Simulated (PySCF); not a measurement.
**C$_{6}$H$_{7}$N$_{2}$P: NMR shielding calculation**

C$_{6}$H$_{7}$N$_{2}$P, SMILES CCn1cpc(C#N)c1, computed with GIAO PW91/def2-SVPD NMR shielding, non-relativistic, gas phase (PySCF 2.14.0).

Some settings of this run were made unusual or wrong on purpose. The geometry comes from this level: GFN2-xTB. Figures and captions count atoms from 1; the log counts them from 0 in places.

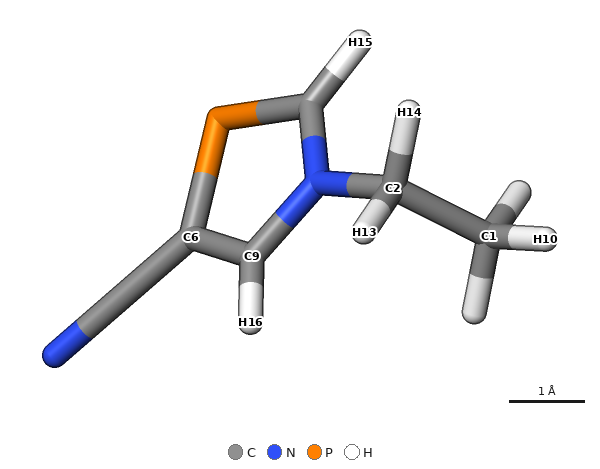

The input geometry (stick view, seen at a tilt; atoms are numbered from 1 in the order of the input). Bond lengths as drawn: C–C 1.38 to 1.53 Å, C–H 1.08 to 1.09 Å, C–N 1.15 to 1.44 Å and C–P 1.71 to 1.78 Å.

The input
```
{"job": {"kind": "nmr", "xc": "PW91", "basis": "def2-SVPD", "pop": true, "scf": {"guess": "random", "max_cycle": 90}}, "charge": 0, "multiplicity": 1}
C     -1.883614    -1.231497     0.248061
C     -1.492964     0.139766    -0.299771
N     -0.131896     0.469021     0.050027
C      0.212073     1.076442     1.211232
P      1.899399     1.279738     1.440725
C      2.133066     0.481066    -0.132413
C      3.376650     0.243162    -0.725488
N      4.399967     0.046957    -1.208106
C      0.930590     0.127672    -0.700961
H     -2.911605    -1.459983    -0.019052
H     -1.235571    -2.002235    -0.163133
H     -1.792873    -1.246505     1.331889
H     -1.584095     0.148500    -1.389324
H     -2.152579     0.909235     0.109937
H     -0.567094     1.389306     1.883963
H      0.792947    -0.361701    -1.648997
```

The first line tells a small driver script what to run in PySCF; the rest is the geometry in Å.

Launch command:
```bash
OMP_NUM_THREADS=1 python <driver script> task.json out
```

Log
```
start from random orthonormal orbitals
final grid: 138768 points
cycle   1  E = -561.8094053384  dE = -4.213e+02  |g| = 1.097e+01  |ddm| = 1.293e+04
cycle   2  E = -335.2563124845  dE =  2.266e+02  |g| = 1.976e+01  |ddm| = 7.384e+02
cycle   3  E = -609.6483847586  dE = -2.744e+02  |g| = 1.067e+01  |ddm| = 6.963e+02
cycle   4  E = -610.4640826904  dE = -8.157e-01  |g| = 1.021e+01  |ddm| = 1.489e+02
cycle   5  E = -638.6254240541  dE = -2.816e+01  |g| = 1.016e+01  |ddm| = 1.022e+02
cycle   6  E = -679.8354708536  dE = -4.121e+01  |g| = 2.681e+00  |ddm| = 8.710e+01
cycle   7  E = -681.8319370774  dE = -1.996e+00  |g| = 2.222e+00  |ddm| = 1.946e+01
cycle   8  E = -682.4850594472  dE = -6.531e-01  |g| = 1.742e+00  |ddm| = 6.432e+00
cycle   9  E = -683.1689512491  dE = -6.839e-01  |g| = 3.977e-01  |ddm| = 2.320e+00
cycle  10  E = -683.1946354523  dE = -2.568e-02  |g| = 2.520e-01  |ddm| = 1.182e+00
cycle  11  E = -683.2091264725  dE = -1.449e-02  |g| = 1.093e-01  |ddm| = 5.913e-01
cycle  12  E = -683.2122215088  dE = -3.095e-03  |g| = 4.567e-02  |ddm| = 2.956e-01
cycle  13  E = -683.2127749014  dE = -5.534e-04  |g| = 1.363e-02  |ddm| = 8.721e-02
cycle  14  E = -683.2128259864  dE = -5.108e-05  |g| = 6.000e-03  |ddm| = 3.165e-02
cycle  15  E = -683.2128351336  dE = -9.147e-06  |g| = 1.390e-03  |ddm| = 1.182e-02
cycle  16  E = -683.2128354458  dE = -3.122e-07  |g| = 1.007e-03  |ddm| = 4.502e-03
cycle  17  E = -683.2128355166  dE = -7.082e-08  |g| = 8.481e-04  |ddm| = 2.740e-03
cycle  18  E = -683.2128357002  dE = -1.836e-07  |g| = 1.202e-04  |ddm| = 1.689e-03
cycle  19  E = -683.2128357035  dE = -3.266e-09  |g| = 6.332e-05  |ddm| = 2.835e-04
cycle  20  E = -683.2128357045  dE = -9.595e-10  |g| = 7.344e-06  |ddm| = 1.105e-04
converged SCF energy = -683.2128357045

GIAO shielding tensors (ppm)
atom      isotropic    diamagn.    paramagn.     s11        s22        s33       span
  0 C      171.601     252.583     -80.983    158.931    166.016    189.856     30.925
  1 C      140.114     264.637    -124.523    120.901    124.162    175.280     54.379
  2 N       69.087     259.347    -190.260     -2.355     35.114    174.502    176.856
  3 C       42.710     257.662    -214.952    -74.547     73.898    128.779    203.326
  4 P      226.939     964.916    -737.978     44.422    172.456    463.938    419.516
  5 C       76.107     269.070    -192.963    -15.663     83.472    160.512    176.175
  6 C       83.253     300.907    -217.655    -19.665    -14.718    284.141    303.807
  7 N      -18.729     288.533    -307.262   -157.972   -116.012    217.798    375.770
  8 C       61.044     250.334    -189.291    -12.958     69.228    126.861    139.819
  9 H       30.437      20.648       9.789     26.919     26.998     37.394     10.475
 10 H       30.280      31.554      -1.274     25.928     29.996     34.917      8.989
 11 H       30.180      29.704       0.476     25.856     29.976     34.708      8.853
 12 H       27.483      32.388      -4.905     23.107     27.505     31.837      8.730
 13 H       27.592      31.188      -3.596     23.381     27.623     31.772      8.391
 14 H       23.916      40.256     -16.341     21.437     22.415     27.895      6.458
 15 H       24.139      37.093     -12.954     21.047     23.432     27.939      6.892
```

What the run reported

- outcome: converged
- total energy: −683.212836 hartree
- HOMO: −6.13 eV
- LUMO: −1.92 eV
- dipole moment: 7.68 D
- isotropic shielding, C: 42.7 to 171.6 ppm
- isotropic shielding, N: −18.7 to 69.1 ppm
- isotropic shielding, P: 226.9 ppm
- isotropic shielding, H: 23.9 to 30.4 ppm
- hardware: 1 CPU thread, shared host
- wall time: 100 s
- peak memory: 0.79 GiB

Some settings of this run were drawn to be unusual or wrong. It converged; results that depend on the unusual settings are not reference values.

Hardware: one thread of Intel Xeon Platinum 8488C. The machine was shared with other jobs.
